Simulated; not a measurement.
# 1T-ZrSe₂ bilayer from above and from the side

1T-ZrSe₂ bilayer; a = 3.749 Å in the plane. This is the relaxed structure, by PBE with D3(BJ) dispersion.

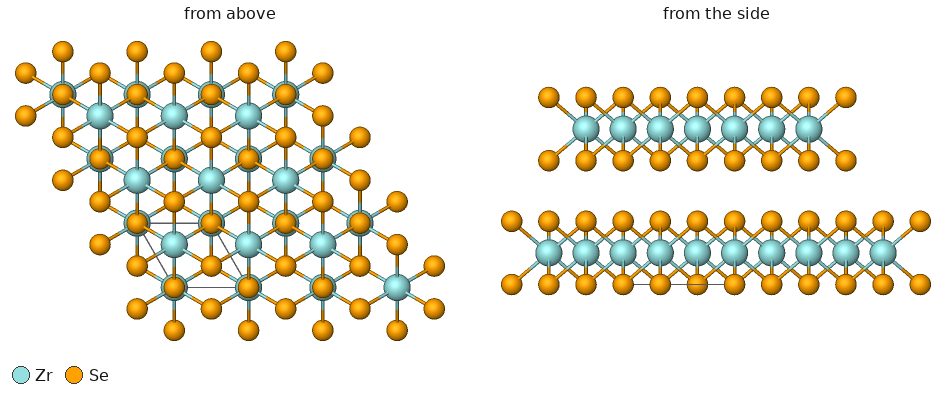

Two layers lie on one another. The gap between them, from the highest nuclei of one to the lowest of the next, measures 3.06 Å, and no bonds cross it. The closest atoms on its two sides are 3.75 Å apart. Each Zr has six Se neighbours, 2.69 Å away, at the corners of an octahedron. Seen from above, the upper and lower neighbours of Zr show at different places, turned by about 60°, which tells the octahedron from a prism.

Run time: 86 s on 4 threads of Arm Neoverse V1, shared host (cell relaxation, PBE-D3(BJ), ZrSe2, 6 atoms, k-mesh 12×12×1, cutoff 420 eV).
